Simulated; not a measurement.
A series of calculations on CH$_{7}$AlO

## 1. Relaxation

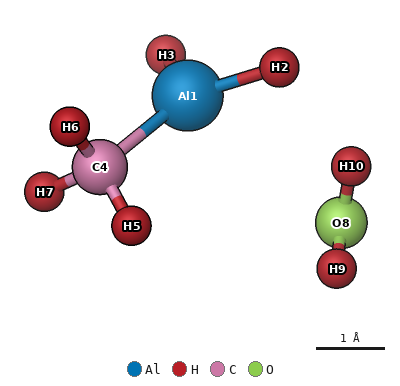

This is the input geometry for a relaxation of CH$_{7}$AlO. A ball-and-stick model, seen at a tilt.

The run was meant to prepare an end point of a later path (reaction) calculation, from a guessed geometry; whether the relaxed structure still is that end point isn't judged here.

Level of theory: RKS PBE0/6-31G*.

Input file:
```yaml
crystal:
  periodic: [false, false, false]
  atoms:
    - { symbol: Al, position_ang: [-0.01518, 0.258593, -0.088962] }
    - { symbol: H, position_ang: [-0.044069, 0.076489, 1.476932] }
    - { symbol: H, position_ang: [1.368952, 0.662761, -0.772119] }
    - { symbol: C, position_ang: [-1.703487, 0.180506, -1.084667] }
    - { symbol: H, position_ang: [-2.298895, -0.69944, -0.812079] }
    - { symbol: H, position_ang: [-2.329201, 1.056147, -0.865299] }
    - { symbol: H, position_ang: [-1.54537, 0.155644, -2.168416] }
    - { symbol: O, position_ang: [0.257401, -2.50987, 0.934057] }
    - { symbol: H, position_ang: [-0.613382, -2.928763, 0.929362] }
    - { symbol: H, position_ang: [0.158831, -1.777167, 1.58949] }
basis:
  gaussian: { orbitals: "6-31G*" }
hamiltonian:
  xc: pbe0
relax:
  f_tol: 0.03
  max_steps: 50
```

Launched with:
```bash
dft run input.yaml --threads 1 --pin off --max-ram 2048MiB --backend cpu --events-out ev --progress --plain --runs-dir out
```

### Where does the relaxation end?

H9 moves most after the best rigid fit: 0.93 Å. By element the largest moves are H 0.93 Å, O 0.70 Å, Al 0.31 Å, C 0.26 Å. Near-neighbour distances that change, for instance: Al1–O8 2.964 → 2.058 Å, Al1–H2 1.577 → 1.616 Å, Al1–C4 1.962 → 1.980 Å, O8–H10 0.988 → 0.969 Å. New bonds form, among them: Al1–O8 (2.96 → 2.06 Å). Among the angles between lasting bonds that change: H3–Al1–C4 122.6° → 118.6°, H9–O8–H10 103.6° → 106.7°. Among other motions, groups turn about Al1–C4 by about 20°. After 13 accepted moves (15 points after the start) the energy has fallen by 0.668 eV. Largest force component: 0.95 eV/Å at the start, 0.012 eV/Å at the end. The line search rejected the trial steps at points 8, 12 of the run, counted from 0. The forces were under the threshold at step 13 (counted from 0), but the run went on from there.

Final geometry:

```xyz
10

Al   -0.0183    0.0752    0.1631
H    -0.1499    0.4674    1.7253
H     1.3588    0.4380   -0.5726
C    -1.6747   -0.0222   -0.9182
H    -2.5348   -0.4376   -0.3754
H    -1.9762    0.9856   -1.2354
H    -1.5512   -0.6016   -1.8436
O     0.1914   -1.9370    0.5408
H    -0.5548   -2.4206    0.1550
H     0.1452   -2.0724    1.4994
```

After the run, drawn alike:

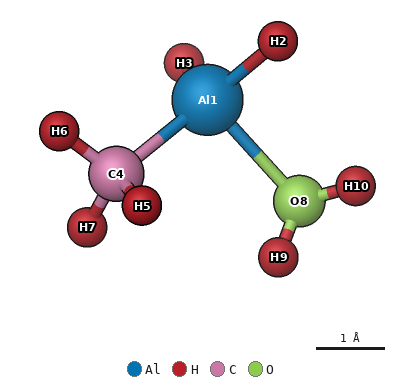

## 2. Relaxation

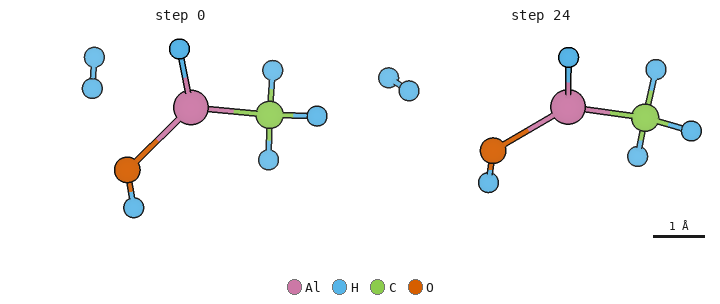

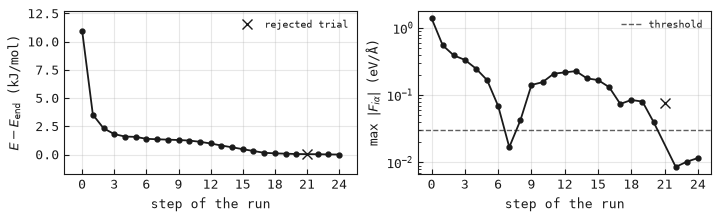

First and last geometry of a relaxation of CH7AlO, with the history of the run. Style: ball-and-stick. Shown face on.

The run was meant to prepare an end point of a later path (reaction) calculation, from a guessed geometry; whether the relaxed structure still is that end point isn't judged here.

Computed with an electronic-structure code, RKS PBE0/6-31G*. Settings: no spin polarisation; force threshold 0.03 eV/Å; at most 50 steps.

Q: Read the history and describe the run.

A: It converged. After 23 accepted moves (24 points after the start) the energy has fallen by 11.0 kJ/mol. The largest force component goes from 1.4 to 0.012 eV/Å. The line search rejected the trial step at point 21 of the run, counted from 0. The forces were under the threshold at step 7 (counted from 0), but the run went on from there. The largest move after the best rigid fit is that of an H atom, 1.43 Å. Largest moves by element: H 1.43 Å, O 0.40 Å, Al 0.37 Å, C 0.33 Å. Near-neighbour distances that change, for instance: Al–O 1.756 → 1.720 Å, H–H 0.712 → 0.745 Å. Among the angles between lasting bonds that change: Al–O–H 116.9° → 119.8°, C–Al–O 120.4° → 122.5°. The run took 66 s on 1 thread of Arm Neoverse V1, with other jobs on the host, peak memory 0.14 GiB.

Limits of the set-up: the start holds two separate molecules, 2.2 Å apart at their closest, whose relative position is a soft coordinate and is computed without a dispersion correction.

## 3. Path

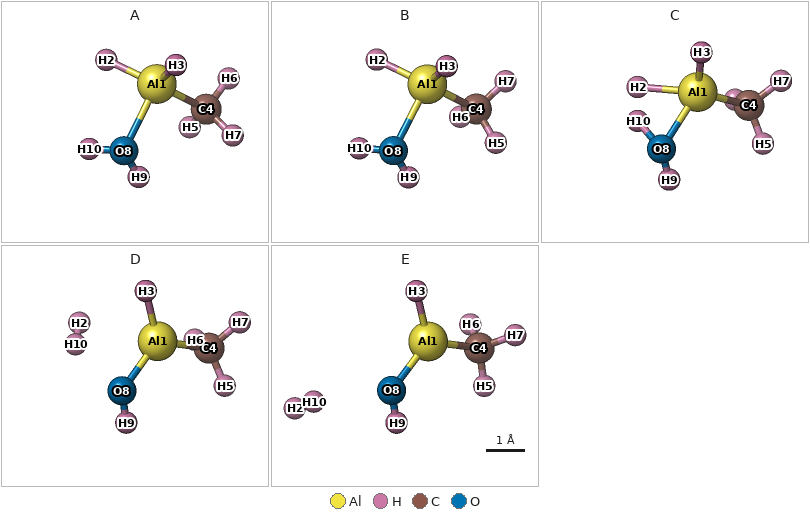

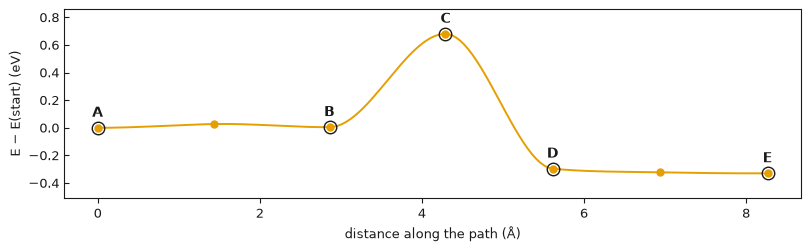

A nudged-elastic-band calculation for CH$_{7}$AlO. Images are numbered from 0 (start) to 6 (end). Frames A to E are images 0, 2, 3, 4, 6. Style: ball-and-stick. Shown at a tilt.

Computed with an electronic-structure code, RKS PBE0/6-31G*. Settings: 5 movable images; climbing image; force threshold 0.05 eV/Å; iteration limit 60; starting path through a guess of the saddle point.

Q: What happens along the path, and what is the barrier?

A: Forward barrier 0.68 eV, backward barrier 1.01 eV, with image 3 at the top; the reaction energy is −0.33 eV. The path has more than one stage, and so few images may leave a stage unresolved. Breaking: Al1–H2 (1.62 → 1.80 at the top → 4.28 Å), O8–H10 (0.97 → 1.25 at the top → 2.57 Å). Forming: H2–H10 (2.57 → 1.05 at the top → 0.75 Å). The band converged in 16 iterations. The largest component of the band force went from 6 to 0.03 eV/Å. The climbing image converged on the top of the path. Its vibrational analysis gives 2 imaginary modes over 30i cm⁻¹, so it isn't confirmed as a transition state.

The run took 3.3 min on 1 thread of Arm Neoverse V1, on a shared host, peak memory 0.12 GiB.
